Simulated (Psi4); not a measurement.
**UHF/cc-pVDZ run of Si2H5O (SMILES O[SiH][SiH3])**

Aim: the vertical doublet–quartet gap of Si2H5O at UHF/cc-pVDZ, from 2 runs. 

The calculation is run with Psi4 1.11.

## (1) Starting point

The species is Si2H5O (8 atoms), meant as a doublet with charge 0. As SMILES, `O[SiH][SiH3]`. The shape is that of a PBE0-D4/def2-TZVP optimisation. This is one conformer, not always the lowest.

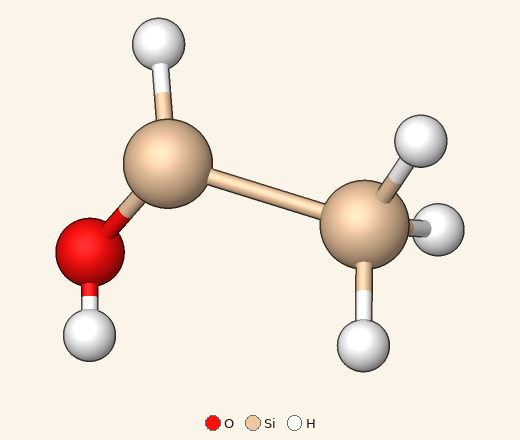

Viewed from a chosen angle; oxygen red, silicon light orange, hydrogen white.

## (2) A single-point energy at UHF/cc-pVDZ

File run.py:

```python
import psi4

psi4.set_memory('1600 MB')
psi4.set_num_threads(1)
psi4.core.set_output_file('run.log', False)

geom = psi4.geometry("""
0 2
O     -0.929000     0.938400    -1.717100
Si     0.090400     1.134000    -0.425000
Si     0.314200    -0.774200     0.917600
H     -1.805900     0.598400    -1.530300
H      1.378700     1.582300    -1.024400
H      1.190000    -0.426800     2.069000
H      0.883900    -1.960400     0.216700
H     -1.030200    -1.148700     1.437600
symmetry c1
""")

psi4.set_options({
    'basis': 'cc-pVDZ',
    'reference': 'uhf',
    'puream': True,
    'scf_type': 'pk',
    'maxiter': 100,
})

e_tot, wfn = psi4.energy("hf", return_wfn=True)
print(f'hf energy: {e_tot:.10f} Eh')
for k, v in sorted(psi4.core.scalar_variables().items()):
    print(f'{k:45s} {v:18.10f}')
```

Started as:

```console
$ python run.py
```

run.log:

```text
[...]
  Running in c1 symmetry.
[...]
  Nuclear repulsion =  142.948479423165793
[...]
  Multiplicity = 2
[...]
  Nalpha       = 21
  Nbeta        = 20
[...]
    Number of basis functions: 75
[...]
   @UHF iter   1:  -655.52852621134002   -7.97137e-01   5.54975e-03 DIIS/ADIIS
[...]
   @UHF iter   9:  -655.62837079805752   -7.77235e-08   7.22791e-07 DIIS
[...]
   @S^2 Observed:                7.578501048E-01
[...]
    Orbital Energies [Eh]
    ---------------------
    Alpha Occupied:
       1A    -68.808221     2A    -68.780426     3A    -20.567441
       4A     -6.156080     5A     -6.131868     6A     -4.267052
       7A     -4.259660     8A     -4.258285     9A     -4.238158
      10A     -4.237468    11A     -4.237001    12A     -1.350857
      13A     -0.771386    14A     -0.719958    15A     -0.613019
      16A     -0.558322    17A     -0.547525    18A     -0.490406
      19A     -0.485385    20A     -0.419712    21A     -0.308382
    Alpha Virtual:
      22A      0.112849    23A      0.149051    24A      0.165894
      25A      0.184362    26A      0.196997    27A      0.227015
[...]
  @UHF Final Energy:  -655.62837079805752
   => Energetics <=
    Nuclear Repulsion Energy =            142.9484794231657929
    One-Electron Energy =               -1193.2346070091380170
    Two-Electron Energy =                 394.6577567879147637
    Total Energy =                       -655.6283707980575173
  UHF NO Occupations:
  HONO-2 :   19  A 1.9995302
  HONO-1 :   20  A 1.9968774
  HONO-0 :   21  A 1.0000000
  LUNO+0 :   22  A 0.0031226
  LUNO+1 :   23  A 0.0004698
[...]
 Multipole Moments:
 ------------------------------------------------------------------------------------
     Multipole            Electronic (a.u.)      Nuclear  (a.u.)        Total (a.u.)
 ------------------------------------------------------------------------------------
 L = 1.  Multiply by 2.5417464519 to convert [e a0] to [Debye]
 Dipole X            :         -1.1591772            0.7618317           -0.3973455
 Dipole Y            :          2.5952862           -2.7165735           -0.1212873
 Dipole Z            :         -1.5326514            1.8672778            0.3346263
 Magnitude           :                                                    0.5334499
[...]
```

Standard output:

```text
hf energy: -655.6283707981 Eh
CURRENT ENERGY                                   -655.6283707981
CURRENT REFERENCE ENERGY                         -655.6283707981
DD SOLVATION ENERGY                                 0.0000000000
HF KINETIC ENERGY                                 655.6622292637
HF POTENTIAL ENERGY                             -1311.2906000617
HF TOTAL ENERGY                                  -655.6283707981
HF VIRIAL RATIO                                     1.9999483599
NUCLEAR REPULSION ENERGY                          142.9484794232
ONE-ELECTRON ENERGY                             -1193.2346070091
PCM POLARIZATION ENERGY                             0.0000000000
PE ENERGY                                           0.0000000000
SCF ITERATION ENERGY                             -655.6283707981
SCF ITERATIONS                                      9.0000000000
SCF TOTAL ENERGY                                 -655.6283707981
TWO-ELECTRON ENERGY                               394.6577567879
```

Wall time 3.9 s (1 thread of AMD EPYC 9R45 (Zen 5), shared host); peak memory 0.34 GiB.

## (3) The quartet, same level

File job.py:

```python
import psi4

psi4.set_memory('1600 MB')
psi4.set_num_threads(1)
psi4.set_output_file('psi4.out', False)

mol = psi4.geometry("""
0 4
O     -0.929000     0.938400    -1.717100
Si     0.090400     1.134000    -0.425000
Si     0.314200    -0.774200     0.917600
H     -1.805900     0.598400    -1.530300
H      1.378700     1.582300    -1.024400
H      1.190000    -0.426800     2.069000
H      0.883900    -1.960400     0.216700
H     -1.030200    -1.148700     1.437600
symmetry c1
""")

psi4.set_options({
    'basis': 'cc-pVDZ',
    'reference': 'uhf',
    'puream': True,
    'scf_type': 'pk',
    'maxiter': 100,
})

result = psi4.energy("scf")
print(f'scf energy: {result:.10f} Eh')
```

Started as:

```console
$ python job.py
```

psi4.out:

```text
[...]
  Running in c1 symmetry.
[...]
  Nuclear repulsion =  142.948479423165793
[...]
  Multiplicity = 4
[...]
  Nalpha       = 22
  Nbeta        = 19
[...]
    Number of basis functions: 75
[...]
   @UHF iter   1:  -655.26762404625993   -5.36235e-01   5.94183e-03 DIIS/ADIIS
[...]
   @UHF iter  13:  -655.40441666104857   -1.08332e-07   6.63972e-07 DIIS
[...]
   @S^2 Observed:                3.762876092E+00
[...]
    Orbital Energies [Eh]
    ---------------------
    Alpha Occupied:
       1A    -68.843486     2A    -68.832087     3A    -20.572411
       4A     -6.186681     5A     -6.178429     6A     -4.296591
       7A     -4.294884     8A     -4.290712     9A     -4.289198
      10A     -4.282153    11A     -4.281684    12A     -1.365084
      13A     -0.824685    14A     -0.739731    15A     -0.640993
      16A     -0.590347    17A     -0.558638    18A     -0.519104
      19A     -0.515308    20A     -0.492960    21A     -0.334512
      22A     -0.162145
    Alpha Virtual:
      23A      0.122976    24A      0.138545    25A      0.161035
[...]
  @UHF Final Energy:  -655.40441666104857
   => Energetics <=
    Nuclear Repulsion Energy =            142.9484794231657929
    One-Electron Energy =               -1192.0734523692685798
    Two-Electron Energy =                 393.7205562850542719
    Total Energy =                       -655.4044166610485718
  UHF NO Occupations:
  HONO-2 :   20  A 1.0000000
  HONO-1 :   21  A 1.0000000
  HONO-0 :   22  A 1.0000000
  LUNO+0 :   23  A 0.0020742
  LUNO+1 :   24  A 0.0014364
[...]
 Multipole Moments:
 ------------------------------------------------------------------------------------
     Multipole            Electronic (a.u.)      Nuclear  (a.u.)        Total (a.u.)
 ------------------------------------------------------------------------------------
 L = 1.  Multiply by 2.5417464519 to convert [e a0] to [Debye]
 Dipole X            :         -0.9773063            0.7618317           -0.2154746
 Dipole Y            :          2.3609897           -2.7165735           -0.3555838
 Dipole Z            :         -1.4406731            1.8672778            0.4266047
 Magnitude           :                                                    0.5957019
[...]
```

Standard output:

```text
scf energy: -655.4044166610 Eh
```

Run time: 3.6 s. Hardware: 1 thread of AMD EPYC 9R45 (Zen 5), shared host; peak memory 0.35 GiB.

## (4) Results

Level: UHF/cc-pVDZ.

```
                                        quantity          value
                           doublet: total energy  -655.62837 Eh
                          doublet: dipole moment         1.36 D
     doublet: HOMO energy (highest over α and β)       -8.39 eV
      doublet: LUMO energy (lowest over α and β)        1.48 eV
                                   doublet: ⟨S²⟩          0.758
                           quartet: total energy  -655.40442 Eh
                          quartet: dipole moment         1.51 D
     quartet: HOMO energy (highest over α and β)       -4.41 eV
      quartet: LUMO energy (lowest over α and β)       -2.10 eV
                                   quartet: ⟨S²⟩          3.763
vertical energy of the quartet above the doublet       6.094 eV
```

At this shape the quartet lies 6.09 eV (141 kcal/mol) above the doublet.
